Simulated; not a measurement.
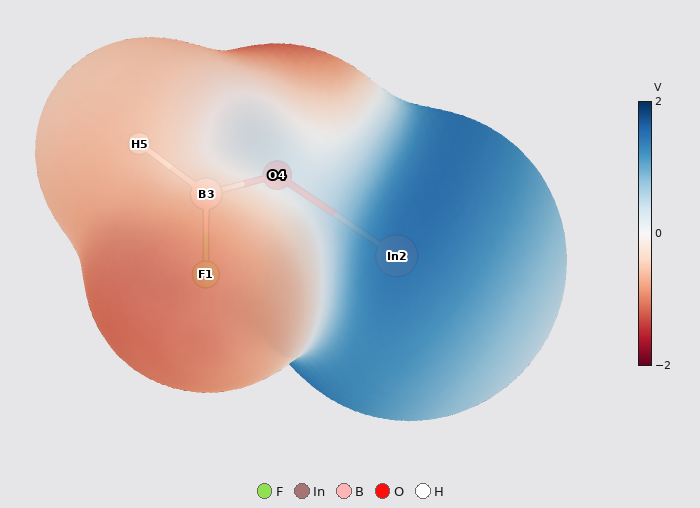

The picture shows: BFHInO. The electrostatic potential painted on the density surface at 0.001 e/bohr³, seen at a tilt; the colour scale runs from red (negative) to blue (positive).

Geometry: PBE0-D4/def2-TZVP; core potentials replace the inner electrons of In.

These are results of an electronic-structure code, RKS PBE0-D4/def2-TZVPP, not measurements.

```xyz
5

F    -1.3313    0.1482   -0.5172
In    0.3621   -2.0672    1.2739
B    -0.0373    0.5226   -0.3301
O     0.7808   -0.2465    0.3628
H     0.2756    1.5691   -0.8308
```

Q: Describe the electrostatic potential map.

A: The most negative region (about −1.3 V, or −30 kcal/mol for a unit charge) lies over O4, the most positive (about +1.5 V, or +35 kcal/mol for a unit charge) over In2. O4 is a likely acceptor of a hydrogen bond.

The PBE0-D4/def2-TZVPP single point behind this (5 atoms in its input) took 0.8 s on 2 threads of AMD EPYC 9R45. The host was shared with other jobs. The program was a development build.
